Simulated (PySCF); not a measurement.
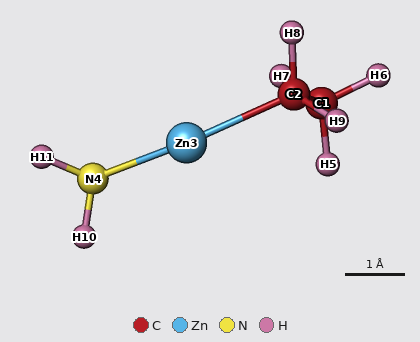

**Figure 1.** The starting structure (ball-and-stick view, seen at an oblique angle; atoms are numbered from 1 in the order of the input). Sticks mark near contacts. Bond lengths as drawn: C–C 1.53 Å, C–H 1.09 Å, C–Zn 2.03 Å, H–N 1.01 Å and N–Zn 1.87 Å.

# Geometry relaxation, with input and output: C₂H₇NZn

- system: C₂H₇NZn, SMILES C[CH2][Zn][NH2]
- method: PBE0-D3(BJ)/def2-SVP geometry optimisation, gas phase (PySCF 2.14.0)

## Input file
```
{"job": {"xc": "PBE0", "basis": "def2-SVP", "d3": "d3bj", "grid": 2, "kind": "geom"}, "charge": 0, "multiplicity": 1}
C     -0.374470    -1.388143     0.833567
C     -1.206011    -0.271879     0.206912
Zn     0.025804     1.035780    -0.742941
N      1.706054     1.796453    -1.027618
H      0.156981    -1.961394     0.075230
H     -1.021802    -2.078450     1.379222
H      0.356891    -0.991249     1.535967
H     -1.763843     0.238359     0.991537
H     -1.942025    -0.710813    -0.463857
H      2.230912     1.535517    -1.852451
H      1.831508     2.795819    -0.935568
```

The first line tells a small driver script what to run in PySCF; the rest is the geometry in Å.

Run on 1 CPU thread, shared host.

Launch command:
```bash
OMP_NUM_THREADS=1 python <driver script> task.json out
```

## Log
```
step   0  E = -1913.79684940  max force = 0.015535
step   1  E = -1913.80282074  max force = 0.006647
step   2  E = -1913.80374362  max force = 0.002852
step   3  E = -1913.80439818  max force = 0.003395
step   4  E = -1913.80473329  max force = 0.002013
step   5  E = -1913.80479514  max force = 0.000808
step   6  E = -1913.80480217  max force = 0.000459
step   7  E = -1913.80480585  max force = 0.000391
optimisation converged
```

## Trajectory as extended XYZ (Å, eV, eV/Å), 8 frames, from step=0 to step=7
```
11
Properties=species:S:1:pos:R:3:forces:R:3 step=0 energy=-52077.06483
C    -0.3745   -1.3881    0.8336   -0.3103   0.4457  -0.2291
C    -1.2060   -0.2719    0.2069    0.7988   0.4670  -0.5260
Zn    0.0258    1.0358   -0.7429    0.3244  -0.5647   0.6653
N     1.7061    1.7965   -1.0276   -0.7025  -0.2495   0.1151
H     0.1570   -1.9614    0.0752    0.2807  -0.2828  -0.2083
H    -1.0218   -2.0785    1.3792   -0.1287  -0.3309   0.2333
H     0.3569   -0.9912    1.5360    0.3547   0.0430   0.2777
H    -1.7638    0.2384    0.9915   -0.2583   0.3669   0.2325
H    -1.9420   -0.7108   -0.4639   -0.3667  -0.0459  -0.3716
H     2.2309    1.5355   -1.8524    0.0749  -0.1753  -0.2765
H     1.8315    2.7958   -0.9356   -0.0672   0.3265   0.0876
11
Properties=species:S:1:pos:R:3:forces:R:3 step=1 energy=-52077.22732
C    -0.4056   -1.4294    0.8616   -0.1670   0.1125  -0.0339
C    -1.1467   -0.2610    0.2080    0.3418   0.1695  -0.1893
Zn    0.1649    0.9633   -0.6292   -0.0816  -0.2854   0.2871
N     1.7077    1.8479   -1.0670   -0.0873   0.0695  -0.1019
H     0.1457   -2.0284    0.1221    0.0722  -0.0658  -0.0046
H    -1.1051   -2.1107    1.3729    0.0121  -0.0917   0.0551
H     0.3188   -1.0834    1.6131    0.0774  -0.0420   0.0540
H    -1.7278    0.2809    0.9709   -0.0407   0.1052   0.0000
H    -1.8793   -0.6467   -0.5171   -0.0484   0.0719  -0.1013
H     2.1808    1.6055   -1.9345   -0.0207  -0.0604  -0.0151
H     1.7467    2.8622   -1.0008   -0.0578   0.0165   0.0499
11
Properties=species:S:1:pos:R:3:forces:R:3 step=2 energy=-52077.25243
C    -0.4128   -1.4426    0.8707   -0.1467   0.0400  -0.0136
C    -1.1171   -0.2543    0.2048    0.1015  -0.0288  -0.0190
Zn    0.1906    0.9443   -0.6028    0.0955  -0.0961   0.1277
N     1.7000    1.8579   -1.0739   -0.0382   0.0929  -0.1066
H     0.1451   -2.0544    0.1435    0.0142  -0.0020  -0.0006
H    -1.1287   -2.1192    1.3701    0.0113  -0.0130   0.0045
H     0.3091   -1.1214    1.6388    0.0094  -0.0007   0.0009
H    -1.7031    0.3069    0.9529   -0.0106   0.0136   0.0004
H    -1.8464   -0.6103   -0.5418   -0.0034   0.0139  -0.0187
H     2.1539    1.6201   -1.9535   -0.0130  -0.0111   0.0086
H     1.7095    2.8733   -1.0086   -0.0201  -0.0088   0.0164
11
Properties=species:S:1:pos:R:3:forces:R:3 step=3 energy=-52077.27025
C    -0.4363   -1.4728    0.8899   -0.0275  -0.0637   0.0244
C    -1.0676   -0.2562    0.2087   -0.1067  -0.0875   0.0757
Zn    0.2550    0.9231   -0.5638    0.1746   0.0362  -0.0086
N     1.7014    1.8962   -1.0996   -0.0224   0.0569  -0.0575
H     0.1283   -2.1017    0.1806   -0.0206   0.0299   0.0046
H    -1.1880   -2.1322    1.3618    0.0014   0.0399  -0.0272
H     0.2727   -1.1869    1.6853   -0.0282   0.0157  -0.0230
H    -1.6617    0.3245    0.9378    0.0047  -0.0296  -0.0063
H    -1.7864   -0.5753   -0.5665    0.0159  -0.0101   0.0152
H     2.1225    1.6707   -1.9983   -0.0001   0.0219   0.0113
H     1.6603    2.9107   -1.0360    0.0089  -0.0097  -0.0085
11
Properties=species:S:1:pos:R:3:forces:R:3 step=4 energy=-52077.27936
C    -0.4629   -1.5058    0.9090    0.0362  -0.0833   0.0312
C    -1.0210   -0.2632    0.2167   -0.1035  -0.0300   0.0692
Zn    0.3275    0.9103   -0.5299    0.0816   0.0229  -0.0434
N     1.7083    1.9405   -1.1280   -0.0089   0.0194  -0.0120
H     0.1055   -2.1499    0.2166   -0.0255   0.0311   0.0000
H    -1.2548   -2.1406    1.3468   -0.0068   0.0406  -0.0264
H     0.2265   -1.2530    1.7324   -0.0320   0.0204  -0.0209
H    -1.6233    0.3315    0.9283    0.0128  -0.0300  -0.0039
H    -1.7254   -0.5507   -0.5844    0.0223  -0.0144   0.0124
H     2.0980    1.7293   -2.0437    0.0068   0.0252   0.0056
H     1.6216    2.9519   -1.0637    0.0170  -0.0020  -0.0117
11
Properties=species:S:1:pos:R:3:forces:R:3 step=5 energy=-52077.28105
C    -0.4741   -1.5199    0.9167    0.0271  -0.0415   0.0157
C    -1.0039   -0.2676    0.2216   -0.0325   0.0183   0.0302
Zn    0.3563    0.9077   -0.5192    0.0185  -0.0054  -0.0356
N     1.7128    1.9588   -1.1408   -0.0186  -0.0005   0.0081
H     0.0949   -2.1680    0.2298   -0.0088   0.0107  -0.0009
H    -1.2852   -2.1411    1.3367   -0.0040   0.0126  -0.0099
H     0.2033   -1.2780    1.7522   -0.0133   0.0075  -0.0047
H    -1.6099    0.3293    0.9274    0.0055  -0.0090  -0.0019
H    -1.7003   -0.5462   -0.5893    0.0100  -0.0040  -0.0013
H     2.0913    1.7563   -2.0630    0.0054   0.0120   0.0025
H     1.6148    2.9688   -1.0721    0.0106  -0.0006  -0.0023
11
Properties=species:S:1:pos:R:3:forces:R:3 step=6 energy=-52077.28124
C    -0.4752   -1.5224    0.9180    0.0059  -0.0083   0.0020
C    -1.0024   -0.2685    0.2227   -0.0008   0.0182   0.0155
Zn    0.3584    0.9084   -0.5196    0.0047  -0.0168  -0.0236
N     1.7129    1.9609   -1.1436   -0.0171   0.0006   0.0073
H     0.0947   -2.1694    0.2313    0.0002   0.0018  -0.0005
H    -1.2899   -2.1414    1.3332   -0.0014  -0.0002  -0.0024
H     0.1983   -1.2809    1.7562   -0.0035   0.0015   0.0014
H    -1.6096    0.3273    0.9280    0.0005  -0.0010  -0.0009
H    -1.6965   -0.5473   -0.5899    0.0021  -0.0003  -0.0034
H     2.0904    1.7626   -2.0670    0.0031   0.0054   0.0023
H     1.6192    2.9709   -1.0693    0.0062  -0.0008   0.0024
11
Properties=species:S:1:pos:R:3:forces:R:3 step=7 energy=-52077.28134
C    -0.4754   -1.5232    0.9181   -0.0068   0.0102  -0.0050
C    -1.0025   -0.2689    0.2228    0.0105   0.0112   0.0069
Zn    0.3577    0.9087   -0.5208    0.0020  -0.0201  -0.0153
N     1.7119    1.9607   -1.1450   -0.0116   0.0045   0.0046
H     0.0965   -2.1686    0.2319    0.0046  -0.0024   0.0006
H    -1.2914   -2.1426    1.3299    0.0005  -0.0055   0.0008
H     0.1949   -1.2813    1.7586    0.0017  -0.0020   0.0032
H    -1.6109    0.3259    0.9276   -0.0021   0.0027  -0.0006
H    -1.6948   -0.5484   -0.5910   -0.0029   0.0010  -0.0021
H     2.0885    1.7672   -2.0697    0.0009   0.0017   0.0021
H     1.6255    2.9706   -1.0624    0.0031  -0.0012   0.0046
```

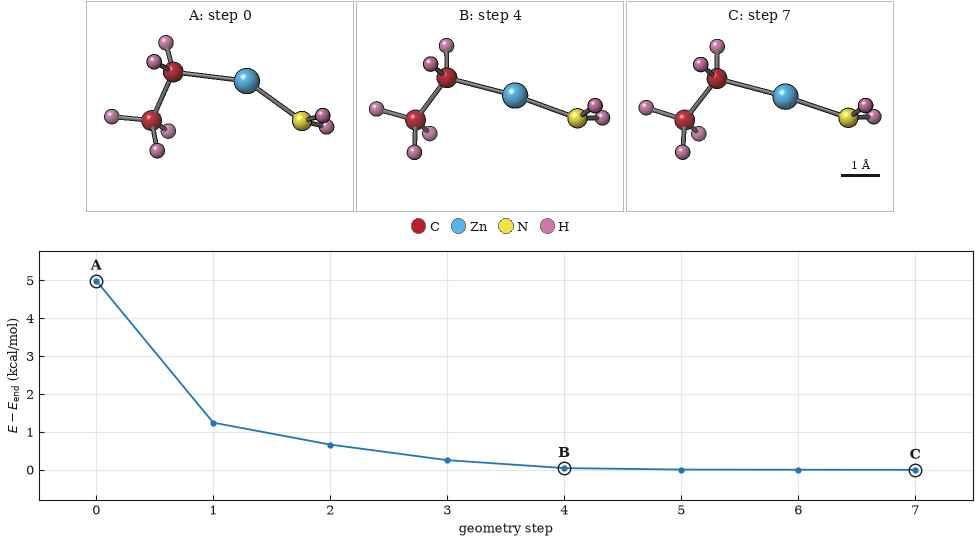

**Figure 2.** Frames of the relaxation (ball-and-stick view, seen at a tilt) above the curves, on which the letters mark them (steps are counted from 0).

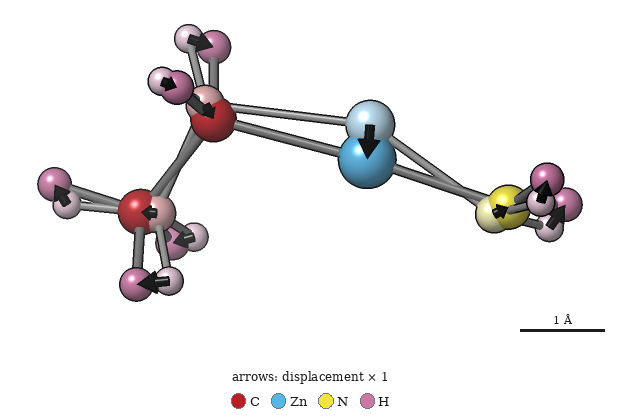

**Figure 3.** Start (faint) and end (solid) with the displacements as black arrows, at true length (ball-and-stick view, seen at a tilt). The two geometries are laid on each other by the best rigid fit. Over 7 geometry steps the energy falls by 4.99 kcal/mol. The largest force component goes from 0.8 to 0.02 eV/Å. Zn3 moves most after the best rigid fit: 0.42 Å. By element the largest moves are Zn 0.42 Å, H 0.40 Å, C 0.20 Å, N 0.20 Å. Among the contacts that change: C2–Zn3 2.032 → 1.947 Å, Zn3–N4 1.866 → 1.825 Å, C1–H5 1.089 → 1.102 Å, N4–H10 1.012 → 1.017 Å. Among the angles that change: C2–Zn3–N4 151.6° → 176.2°, C1–C2–Zn3 109.4° → 115.4°, Zn3–C2–H9 112.4° → 108.0°. (Atoms are counted from 1 in the order of the input.)

## Results in brief

```json
{"quantity": "outcome", "value": "converged"}
{"quantity": "total energy", "value": "−1913.804806 hartree"}
{"quantity": "dipole moment", "value": "1.07 D"}
{"quantity": "point group", "value": "C1"}
{"quantity": "wall time", "value": "37 s"}
{"quantity": "peak memory", "value": "0.55 GiB"}
```

Hardware: one thread of Arm Neoverse V2. The machine was shared with other jobs.
